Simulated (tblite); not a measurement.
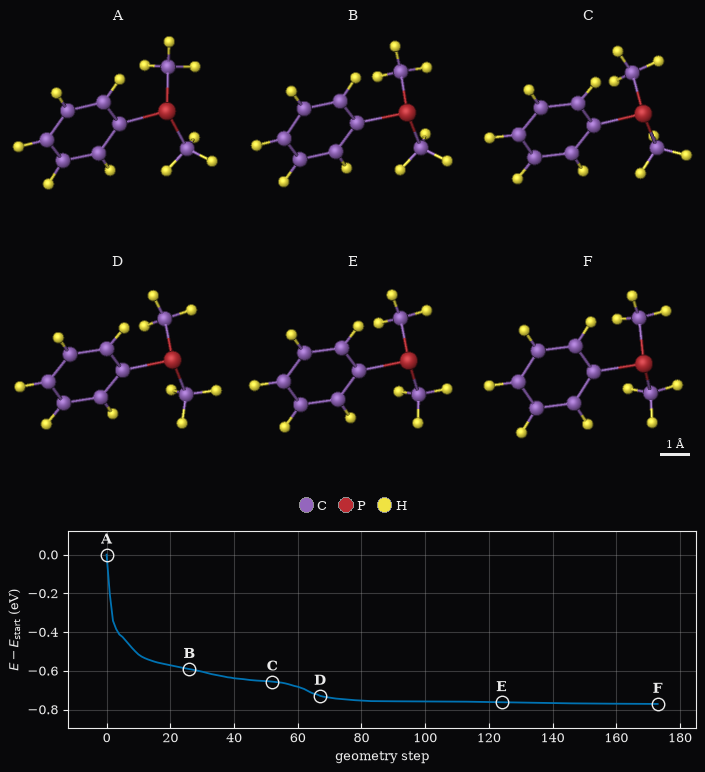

Frames of a relaxation of C$_{8}$H$_{11}$P, marked on the history of the run. A ball-and-stick model, seen at a tilt.

Level of theory: GFN2-xTB geometry optimisation, gas phase in tblite. 

### What happens along the run?

The atom that moves furthest after the best rigid fit is an H atom (1.41 Å). By element the largest moves are H 1.41 Å, P 0.42 Å, C 0.39 Å. Near-neighbour distances that change, for instance: C–H 1.140 → 1.089 Å, C–H 1.116 → 1.089 Å, C–H 1.097 → 1.080 Å, C–C 1.390 → 1.381 Å. Among the angles between lasting bonds that change: C–P–C 112.8° → 97.8°, C–P–C 107.2° → 96.9°, C–P–C 110.8° → 101.0°. Among other motions, torsion angles change about C–P by about 65°, C–P by about 25°. Over 173 geometry steps the energy falls by 0.771 eV. From step 0 to 26: an H atom moves most (0.43 Å), energy −0.591 eV. From step 26 to 52: an H atom moves most (0.47 Å), energy −0.065 eV. From step 52 to 67: H atoms move most (0.53 Å), energy −0.073 eV. From step 67 to 124: an H atom moves most (0.32 Å), energy −0.033 eV. From step 124 to 173: an H atom moves most (0.36 Å), energy −0.009 eV.
